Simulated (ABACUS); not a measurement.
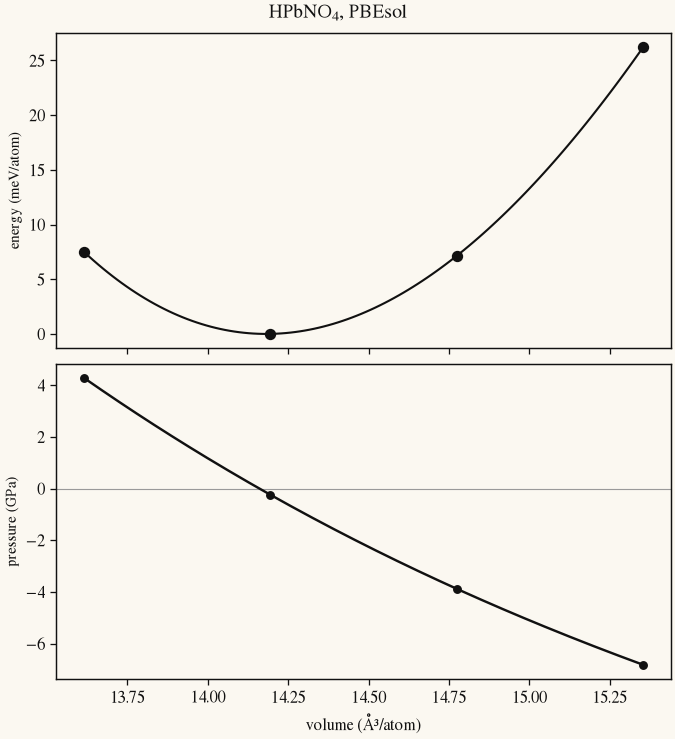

The picture above shows the energy and pressure against volume for HPbNO₄, space group P1 (No. 1) (cell built by us, not taken from a database).

Starting cell:
```cif
data_structure
_symmetry_space_group_name_H-M 'P 1'
_symmetry_Int_Tables_number 1
_cell_length_a 4.2041
_cell_length_b 4.3393
_cell_length_c 6.7291
_cell_angle_alpha 71.947
_cell_angle_beta 72.291
_cell_angle_gamma 62.231
_cell_volume 101.39
loop_
_atom_site_label
_atom_site_type_symbol
_atom_site_fract_x
_atom_site_fract_y
_atom_site_fract_z
_atom_site_occupancy
H1 H 0.89145 0.68202 0.62796 1
Pb1 Pb 0.14426 0.92872 0.88352 1
N1 N 0.25670 0.28861 0.30171 1
O1 O 0.83108 0.65056 0.78405 1
O2 O 0.38694 0.22380 0.11295 1
O3 O 0.31104 0.03576 0.45856 1
O4 O 0.07726 0.60633 0.32275 1
```

Method: DFT in plane waves or numerical atomic orbitals with pseudopotentials, no spin polarisation; energies at scaled volumes of the given cell, shape and fractions fixed, counted from the fit's minimum, third-order Birch-Murnaghan fit (ABACUS 3.10.1). Level: PBEsol.

k mesh 5×5×3; occupations Fermi–Dirac; smearing width 0.05 eV; potentials SG15 ONCV 1.2 PBE; wave cutoff 1143 eV; density cutoff 4572 eV; program settings basis pw.

**How stiff is the solid, and where is its volume at rest?**

A third-order Birch–Murnaghan fit gives V0 = 14.18 Å³/atom, B0 = 99 GPa and B′ = 4.0.

**How does the pressure vary with volume?**

It falls from 4.28 GPa at volume 13.62 Å³/atom to −6.82 GPa at 15.35 Å³/atom, and changes sign near 14.16 Å³/atom.

Limits of the calculation: spin-orbit coupling left out, heavy elements; shape and atomic fractions are frozen while scaling, which makes layered, chain and framework solids too stiff.

The computed values:

| volume (Å³/atom) | energy (meV/atom) | pressure (GPa) |
| --- | --- | --- |
| 13.62 | 7.48 | 4.28 |
| 14.19 | 0.00 | −0.24 |
| 14.77 | 7.14 | −3.88 |
| 15.35 | 26.20 | −6.82 |

Cost: 4 of the runs behind this (PBEsol equation of state; inputs of 7 atoms) took 41 to 46 s of wall time each, on 4 MPI ranks of Intel Xeon 6975P-C (Granite Rapids). The hosts were shared, so the times are rough.
